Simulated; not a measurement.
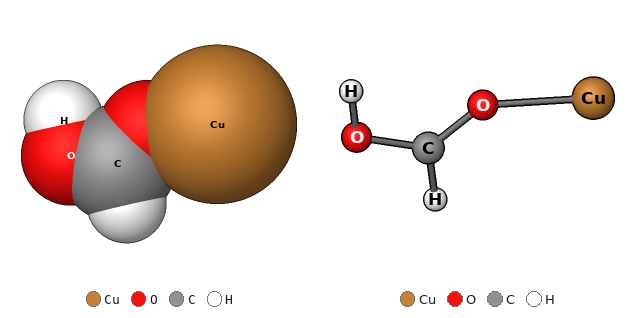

Two views of one molecule.

State: charge +1, singlet. The geometry was computed by an optimisation with PBE0-D4/def2-TZVP. Other spin states may lie lower.

**What is the molecular formula?**

CH₂CuO₂⁺, 6 atoms: 1 carbon, 2 hydrogen, 1 copper and 2 oxygen.

**Count the bonded pairs by element.**

2 C–O, 1 Cu–O, 1 O–H, 1 C–H. Sticks follow a distance rule.

The parts below concern this one geometry. Atoms keep their numbers from picture to picture.

## Geometry

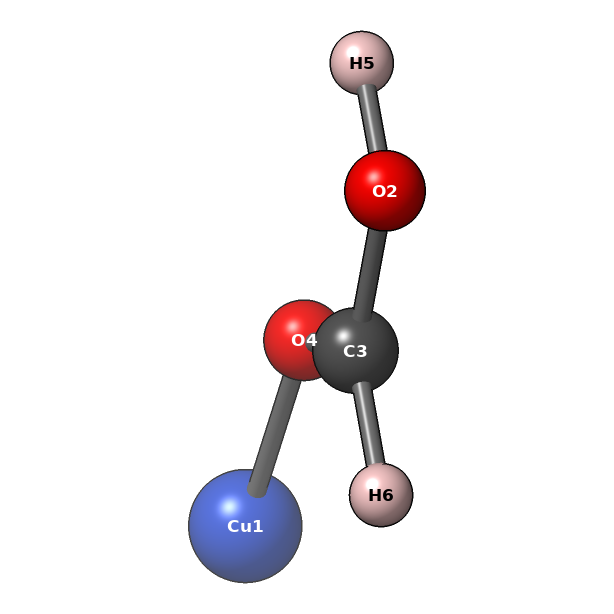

O4 lies behind C3. The molecule seen a little off the C3–O4 bond, C3 in front. Distant atoms are faded towards the background colour.

**What is the torsion angle O2–C3–O4–Cu1? The sign is positive where the front bond must turn clockwise to cover the back bond.**

180°, antiperiplanar (anti).

## Electronic properties

Method: CCSD(T)/CBS estimate, frozen core: MP2 correlation extrapolated from def2-TZVPPD and def2-QZVPPD, CCSD(T) minus MP2 from the smaller set.

**Estimate the T1 diagnostic.**

0.021.

## Thermal motion

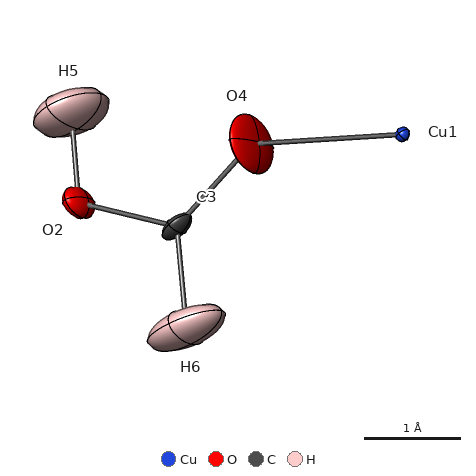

Displacement ellipsoids at the 50 % level, enlarged 1.5 times, from the internal vibrations of the free molecule (harmonic, no overall translation or rotation; no half-axis is drawn under 0.075 Å). Vibrations computed with RKS PBE0-D4/def2-TZVP. Temperature: 400 K.

**Which atom has the largest mean-square displacement?**

H5, with U_eq = 0.0254 Å².

**Does H6 move more along its bond or across it?**

Across it: the root-mean-square amplitude is 0.088 Å along the bond and up to 0.198 Å across, since bending and torsion are softer than stretching.

Give the displacement parameters, one line for each set of equivalent atoms.

```json
{"atom": "Cu1", "U_eq (Å²)": "0.00076", "rms amplitudes (Å)": "0.019, 0.027, 0.034"}
{"atom": "O2", "U_eq (Å²)": "0.0068", "rms amplitudes (Å)": "0.052, 0.076, 0.109"}
{"atom": "C3", "U_eq (Å²)": "0.0043", "rms amplitudes (Å)": "0.039, 0.067, 0.082"}
{"atom": "O4", "U_eq (Å²)": "0.0167", "rms amplitudes (Å)": "0.043, 0.137, 0.172"}
{"atom": "H5", "U_eq (Å²)": "0.0254", "rms amplitudes (Å)": "0.086, 0.172, 0.198"}
{"atom": "H6", "U_eq (Å²)": "0.0220", "rms amplitudes (Å)": "0.080, 0.143, 0.198"}
```

## Charges

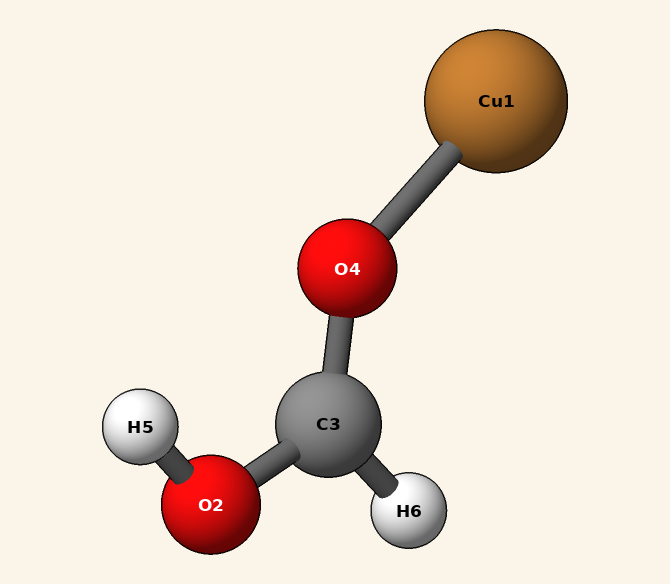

The questions are on Mulliken charges. Level of theory: RKS PBE0-D4/def2-TZVP.

List the Mulliken charges.

| atom | value (e) |
| --- | --- |
| Cu1 | 0.74 |
| O2 | −0.25 |
| C3 | 0.32 |
| O4 | −0.36 |
| H5 | 0.37 |
| H6 | 0.18 |

Mulliken values depend strongly on the basis set and can even reverse the polarity of a bond.

Wall times with 6 atoms in the input, where recorded: PBE0-D4/def2-TZVP relaxation, 21 s; PBE0-D4/def2-TZVP vibrational analysis, 51 s. They ran on 4 threads (processor not recorded). Each time covers all that its run computed. The program was a development build.
